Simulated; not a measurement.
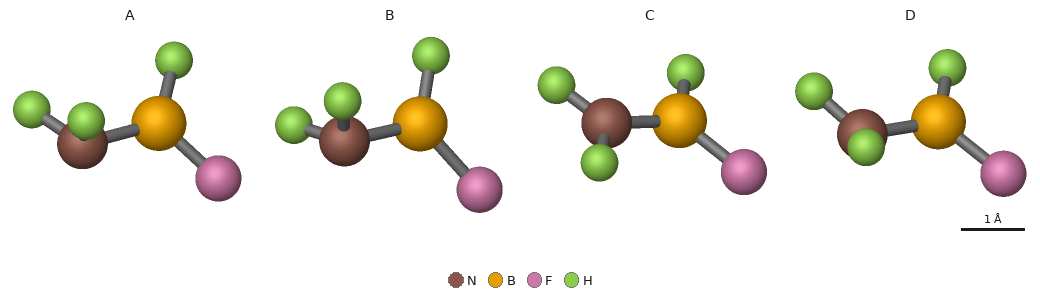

4 geometries from one relaxation of BNH$_{3}$F (coarse preliminary run), in shuffled order. Style: ball-and-stick. Shown at a tilt.

Theory: RKS PBE-D4/def2-SVP. Settings: force threshold 0.03 eV/Å; at most 250 steps.

### Put them in the order of the run, from the start to the converged end.

B, A, D, C. They are steps 0, 3, 5, 9, at +30.1 kcal/mol, +20.2 kcal/mol, +5.14 kcal/mol relative to the last. The energy falls by 30.1 kcal/mol in 9 geometry steps. The largest force component goes from 3.1 to 0.03 eV/Å. An H atom moves most after the best rigid fit: 0.99 Å. Largest moves by element: H 0.99 Å, F 0.58 Å, N 0.29 Å, B 0.07 Å. Among the contacts that change: B–F 1.437 → 1.348 Å, B–N 1.465 → 1.401 Å, H–N 1.070 → 1.021 Å, B–H 1.177 → 1.218 Å. Among the angles between lasting bonds that change: B–N–H 109.4° → 122.4°, B–N–H 110.1° → 123.1°, H–N–H 104.6° → 114.5°.

The run behind this (6 atoms in its input) took 8.5 s of wall time on 2 threads (processor not recorded). Launch command: `dft run in.yaml --threads 2 --pin off --events-out ev --progress --plain --max-ram 4352MiB`. The program was a development build.
